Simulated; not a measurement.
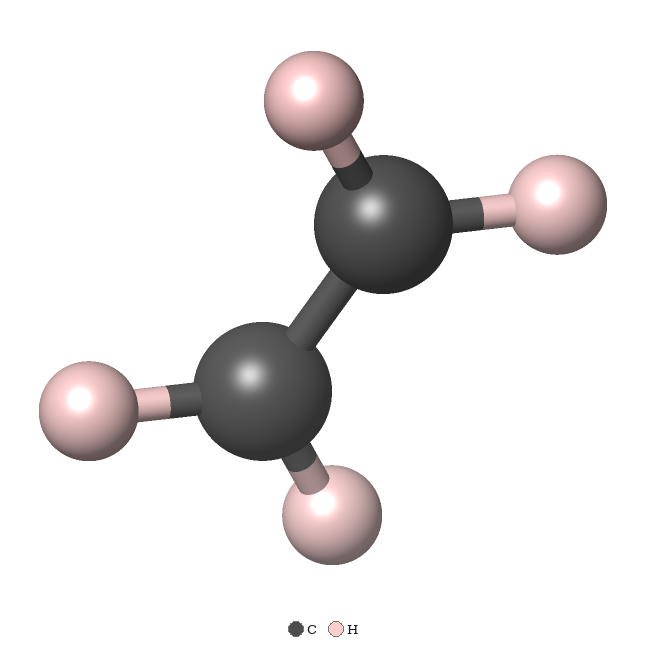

Every bond is drawn as one stick, whatever its order.

The geometry was computed by an optimisation with PBE0-D4/def2-TZVP.

Question: Give the formula.

Answer: C2H4, 6 atoms: 2 carbon and 4 hydrogen.

Question: Give the symmetry (Schoenflies symbol).

Answer: D2h.

Question: Count the bonded pairs by element.

Answer: 4 C–H, 1 C–C. Sticks follow a distance rule.

Question: How many sets of symmetry-equivalent atoms are there?

Answer: 2: 2 C, 4 H.

More results for the same structure follow; atom numbers are the same in all pictures, views and colours differ.

Geometry

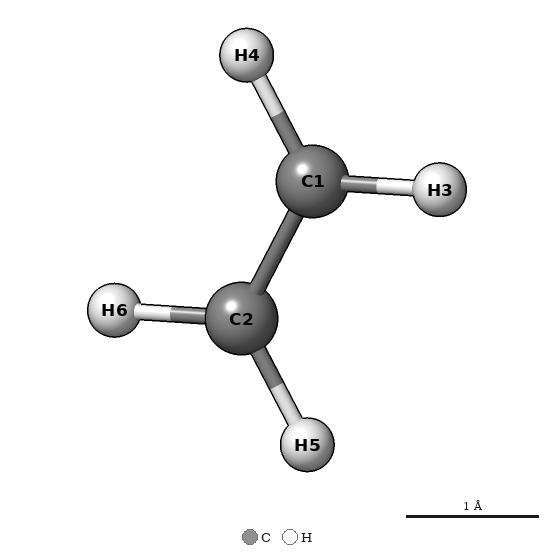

The atoms are numbered.

What are the angles C2–C1–H3, H3–C1–H4?

| angle | degrees |
| --- | --- |
| C2–C1–H3 | 121.7 |
| H3–C1–H4 | 116.6 |

Electronic properties

Properties computed with RKS PBE0-D4/def2-TZVPP.

Computed properties:

- HOMO energy (Kohn–Sham orbital): −7.91 eV
- LUMO energy (Kohn–Sham orbital): 0.13 eV
- HOMO–LUMO gap: 8.04 eV

Vibrations

Harmonic vibrations computed with RKS PBE0-D4/def2-TZVP at a stationary point of the same level.

Question: How many vibrational modes are there, and where do they lie?

Answer: 12 modes: 828, 979, 984, 1067, 1239, 1381, 1466, 1704, 3146, 3162, 3223, 3251 cm⁻¹.

Charges

The questions are on Mulliken charges. Properties computed with RKS PBE0-D4/def2-TZVP.

List the Mulliken charges.

| atom | value (e) |
| --- | --- |
| C1 | −0.25 |
| C2 | −0.25 |
| H3 | 0.13 |
| H4 | 0.13 |
| H5 | 0.13 |
| H6 | 0.13 |

Mulliken values depend strongly on the basis set and can even reverse the polarity of a bond.

Wall times with 6 atoms in the input: PBE0-D4/def2-TZVPP, 0.4 s; PBE0-D4/def2-TZVP relaxation, 1.9 s; PBE0-D4/def2-TZVP vibrational analysis, 9.5 s. They ran on 4 threads of Arm Neoverse V1. Launch command: `dft run in.yaml --threads 4 --pin off --events-out ev --progress --plain --max-ram 9574MiB`. Each time covers all that its run computed. The hosts were shared, and the program was a development build.
